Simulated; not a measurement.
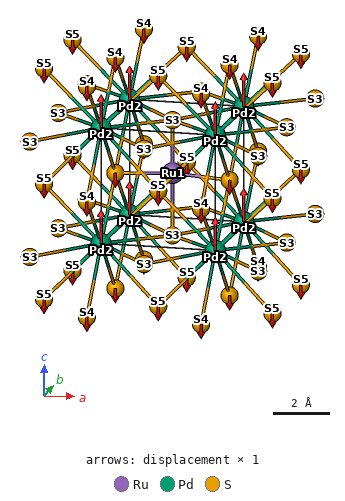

A relaxation of crystalline PdRuS$_{3}$ (built on the tetragonal perovskite type) (coarse preliminary run). The starting structure is drawn; red arrows show the displacements (the part carried along by the change of the cell is left out), at their true length.

A ball-and-stick model of the cell of the calculation, seen slightly off an axis.

Case: tetragonal perovskite type (P4mm, No. 99).

Computed with an electronic-structure code, DFT PBE, scalar-relativistic, plane waves, PAW.

The input:
```yaml
crystal:
  lattice:
    - [4.2486862929, 0.0, 0.0]
    - [0.0, 4.2486862929, 0.0]
    - [0.0, 0.0, 4.3019279758]
  atoms:
    - { symbol: Ru, position: [0.5, 0.5, 0.515] }
    - { symbol: Pd, position: [0.0, 0.0, 0.0] }
    - { symbol: S, position: [0.5, 0.5, 0.975] }
    - { symbol: S, position: [0.0, 0.5, 0.485] }
    - { symbol: S, position: [0.5, 0.0, 0.485] }
basis:
  ecutwfc: 420
kpoints:
  mp_grid: { grid: [4, 4, 4] }
hamiltonian:
  xc: pbe
scf:
  occupations: { method: gaussian, width: 0.1 }
  lower_state_search: "off"
output:
  forces: true
  stress: true
  eigenvalues: true
relax:
  adjacent_minimum: "off"
  f_tol: 0.04
  max_steps: 70
  cell: { stress_tol: 0.4 }
```

Launched with:
```bash
dft run input.yaml --threads 1 --pin off --max-ram 2560MiB --backend cpu --events-out ev --progress --plain --runs-dir out
```

> Atoms of which element are displaced furthest, and by how much?

Palladium: up to 1.27 Å, against 0.57 Å for sulfur.

> What happened in the run?

After 12 accepted moves (14 points after the start) the energy has fallen by 4.508 eV per cell of the calculation. Largest force component: 4.6 eV/Å at the start, 0.015 eV/Å at the end. The pressure goes from 36.57 to 0.04 GPa. At 2 points the geometry stayed and the basis and grid were re-selected for the new cell (energy shift of 29.6 meV per cell of the calculation at most each time). The largest move relative to the cell is that of Pd2, 1.27 Å along +c. By element the largest moves are Pd 1.27 Å, S 0.57 Å. Ru stays in place. The drawn cell changes as follows: a = b 4.249 → 4.628 Å (+8.9 %), c 4.302 → 4.857 Å (+12.9 %); the volume changes by +34.0 %. Some distances before and after: Pd2–S4 3.069 → 4.925 Å, Pd2–S4 (another image) 2.978 → 2.370 Å, Pd2–S3 3.006 → 3.609 Å, Ru1–S3 2.323 → 2.754 Å. Bond angles that change, for instance: Pd2–S5–Pd2 91.0° → 155.2°, S4–Pd2–S4 91.0° → 155.2°, S4–Ru1–S4 173.0° → 145.3°. The space group stays P4mm (No. 99). The run took 2.2 min on 1 thread of Arm Neoverse N1, with other jobs on the host, peak memory 0.36 GiB.

Limits of the set-up: the k-point mesh is coarse for a cell with partly filled bands.
